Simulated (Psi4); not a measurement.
# r2SCAN/def2-SVP run of SiH4O4 (SMILES O[Si](O)(O)O)

What is the vertical ionisation energy of SiH4O4 at r2SCAN/def2-SVP? 

The calculation is run with Psi4 1.11.

9 further runs of the same task are left out: 7 that didn't finish, 2 set aside as unsound or not needed.

### Step 1. The molecule

The species is SiH4O4 (9 atoms), meant as a singlet with charge 0. SMILES: `O[Si](O)(O)O`. The shape is that of a PBE0-D4/def2-TZVP optimisation. This is one conformer, not always the lowest.

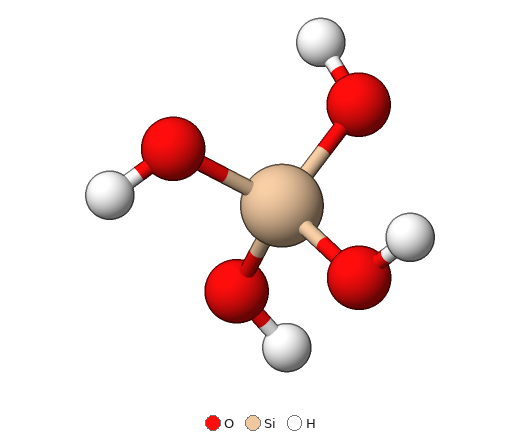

The structure, seen from a chosen angle (oxygen red, silicon light orange, hydrogen white).

### Step 2. The energy at r2SCAN/def2-SVP

h4o4si_ase.py reads:

```python
import numpy as np
from ase.calculators.psi4 import Psi4
from ase import Atoms

atoms = Atoms(['O', 'Si', 'O', 'O', 'O', 'H', 'H', 'H', 'H'], positions=[
    [-0.969050, 0.776350, -1.057560],
    [0.000010, 0.000030, -0.000040],
    [1.527610, 0.433680, -0.372150],
    [-0.043140, -1.629280, -0.059900],
    [-0.515400, 0.419370, 1.489460],
    [-0.639460, 0.869750, -1.952330],
    [2.226280, -0.135170, -0.046190],
    [-0.768040, -2.056130, 0.398680],
    [-0.818790, 1.321420, 1.600040],
])
calc = Psi4(atoms=atoms, method='r2scan', basis='def2-SVP', memory='2200MB', num_threads=1, charge=0, multiplicity=1, label='h4o4si')
calc.psi4.set_options({'puream': True, 'e_convergence': 1e-09, 'd_convergence': 1e-08, 'scf_type': 'pk', 'dft_radial_points': 99, 'dft_spherical_points': 590})
atoms.calc = calc

print(f'energy: {atoms.get_potential_energy():.6f} eV')
```

Command:

```sh
$ python h4o4si_ase.py
```

h4o4si.dat:

```text
[...]
  Running in c1 symmetry.
[...]
  Nuclear repulsion =  269.977267005942508
[...]
  Multiplicity = 1
[...]
  Nalpha       = 25
  Nbeta        = 25
[...]
    Number of basis functions: 94
[...]
   @RKS iter   1:  -591.96629659150426   -3.12619e-02   1.27667e-02 ADIIS/DIIS
[...]
   @RKS iter  10:  -592.49000923190727   -2.27374e-12   1.76791e-09 DIIS
[...]
    Orbital Energies [Eh]
    ---------------------
    Doubly Occupied:
       1A    -65.879691     2A    -18.953381     3A    -18.953333
       4A    -18.953332     5A    -18.953319     6A     -5.257966
       7A     -3.603414     8A     -3.603414     9A     -3.603264
      10A     -0.979069    11A     -0.941146    12A     -0.941145
      13A     -0.935786    14A     -0.542169    15A     -0.484915
      16A     -0.484913    17A     -0.475918    18A     -0.351831
      19A     -0.327435    20A     -0.325520    21A     -0.325518
      22A     -0.303016    23A     -0.300475    24A     -0.271799
      25A     -0.271797
[...]
  @RKS Final Energy:  -592.49000923190727
   => Energetics <=
    Nuclear Repulsion Energy =            269.9772670059425081
    One-Electron Energy =               -1356.3052520678893416
    Two-Electron Energy =                 550.7123844450131855
    DFT Exchange-Correlation Energy =     -56.8744086149734613
    Empirical Dispersion Energy =           0.0000000000000000
    VV10 Nonlocal Energy =                  0.0000000000000000
    Total Energy =                       -592.4900092319072655
[...]
 Multipole Moments:
 ------------------------------------------------------------------------------------
     Multipole            Electronic (a.u.)      Nuclear  (a.u.)        Total (a.u.)
 ------------------------------------------------------------------------------------
 L = 1.  Multiply by 2.5417464519 to convert [e a0] to [Debye]
 Dipole X            :          0.0000245           -0.0000323           -0.0000078
 Dipole Y            :          0.0000815           -0.0002244           -0.0001430
 Dipole Z            :         -0.0001055            0.0003169            0.0002114
 Magnitude           :                                                    0.0002553
[...]
```

Standard output:

```text
energy: -16122.474357 eV
```

Run time: 24 s. Hardware: 1 thread of Intel Xeon 6975P-C (Granite Rapids), shared host; peak memory 1.3 GiB.

### Step 3. The doublet cation: energy and forces at U-r2SCAN/def2-SVP

input.json reads:

```json
{
  "schema_name": "qcschema_input",
  "schema_version": 1,
  "molecule": {
    "schema_name": "qcschema_molecule",
    "schema_version": 2,
    "symbols": ["O", "Si", "O", "O", "O", "H", "H", "H", "H"],
    "geometry": [-1.8312391, 1.46708888, -1.99849876, 1.89e-05, 5.669e-05, -7.559e-05, 2.88676453, 0.81953643, -0.70326158, -0.08152279, -3.07889298, -0.11319459, -0.97396484, 0.79249444, 2.81467147, -1.20840427, 1.6435893, -3.689369, 4.20705948, -0.25543428, -0.08728645, -1.45138525, -3.88552258, 0.75339601, -1.54728885, 2.4971219, 3.02363739],
    "molecular_charge": 1,
    "molecular_multiplicity": 2,
    "fix_symmetry": "c1"
  },
  "driver": "gradient",
  "model": {
    "method": "r2scan",
    "basis": "def2-SVP"
  },
  "keywords": {
    "reference": "uks",
    "puream": true,
    "e_convergence": 1e-09,
    "d_convergence": 1e-08,
    "scf_type": "pk",
    "dft_radial_points": 99,
    "dft_spherical_points": 590,
    "maxiter": 100
  }
}
```

Command:

```sh
$ psi4 --qcschema input.json -n 1 --memory 2200MB
```

stdout:

```text
[...]
  Running in c1 symmetry.
[...]
  Nuclear repulsion =  269.977267110290200
[...]
  Multiplicity = 2
[...]
  Nalpha       = 25
  Nbeta        = 24
[...]
    Number of basis functions: 94
[...]
   @UKS iter   1:  -591.78081065536298    1.54224e-01   9.88926e-03 DIIS/ADIIS
[...]
   @UKS iter  37:  -592.09684851398356    3.41061e-13   9.99377e-09 DIIS
[...]
   @S^2 Observed:                7.546348277E-01
[...]
    Orbital Energies [Eh]
    ---------------------
    Alpha Occupied:
       1A    -66.142706     2A    -19.234665     3A    -19.234641
       4A    -19.234459     5A    -19.234438     6A     -5.521968
       7A     -3.867412     8A     -3.867183     9A     -3.867175
      10A     -1.251085    11A     -1.213997    12A     -1.213418
      13A     -1.208390    14A     -0.801363    15A     -0.745457
      16A     -0.744875    17A     -0.736753    18A     -0.624518
      19A     -0.594664    20A     -0.594511    21A     -0.586297
      22A     -0.580914    23A     -0.566249    24A     -0.557420
      25A     -0.547112
    Alpha Virtual:
[...]
  @UKS Final Energy:  -592.09684851398356
   => Energetics <=
    Nuclear Repulsion Energy =            269.9772671102901995
    One-Electron Energy =               -1343.1116469905771282
    Two-Electron Energy =                 537.4857530305222326
    DFT Exchange-Correlation Energy =     -56.4482216642189343
    Empirical Dispersion Energy =           0.0000000000000000
    VV10 Nonlocal Energy =                  0.0000000000000000
    Total Energy =                       -592.0968485139835593
[...]
 Multipole Moments:
 ------------------------------------------------------------------------------------
     Multipole            Electronic (a.u.)      Nuclear  (a.u.)        Total (a.u.)
 ------------------------------------------------------------------------------------
 L = 1.  Multiply by 2.5417464519 to convert [e a0] to [Debye]
 Dipole X            :         -0.0240101           -0.0000323           -0.0240424
 Dipole Y            :         -0.0200662           -0.0002244           -0.0202906
 Dipole Z            :         -0.0265988            0.0003169           -0.0262819
 Magnitude           :                                                    0.0409937
[...]
  -Total Gradient:
     Atom            X                  Y                   Z
    ------   -----------------  -----------------  -----------------
       1        0.009085985597    -0.003091842169    -0.005178813867
       2        0.002056542083     0.001737295121     0.002277190585
       3        0.004113526545    -0.011398022138    -0.008638803263
       4       -0.008558468563     0.003532010017     0.005754254518
       5       -0.014372928851     0.002755411494    -0.002693014110
       6        0.000105437704    -0.001762988532     0.020212860944
       7       -0.019694638317     0.009411308203     0.001884643282
       8        0.014182660122     0.013807434938    -0.004437428631
       9        0.013081875613    -0.014990564848    -0.009180811968
[...]
```

Wall time 2 min (1 thread of Intel Xeon 6975P-C (Granite Rapids), shared host); peak memory 1.2 GiB.

### Step 4. Outcome

Level: r2SCAN/def2-SVP.

| quantity | value |
| --- | --- |
| singlet SiH4O4: total energy | -592.49001 Eh |
| singlet SiH4O4: dipole moment | 0.00 D |
| singlet SiH4O4: HOMO energy | -7.40 eV |
| singlet SiH4O4: LUMO energy | 0.95 eV |
| singlet SiH4O4: HOMO–LUMO gap | 8.35 eV |
| doublet cation: total energy | -592.09685 Eh |
| doublet cation: HOMO energy (highest over α and β) | -14.09 eV |
| doublet cation: LUMO energy (lowest over α and β) | -13.99 eV |
| doublet cation: ⟨S²⟩ | 0.755 |
| doublet cation: largest force on an atom | 1.127 eV/Å |
| vertical ionisation energy (to the doublet cation) | 10.698 eV |

What this shows: Removing an electron at fixed nuclei costs 10.70 eV (1032 kJ/mol). −ε(HOMO) before ionisation, 7.40 eV, is 3.30 eV below this ionisation energy.
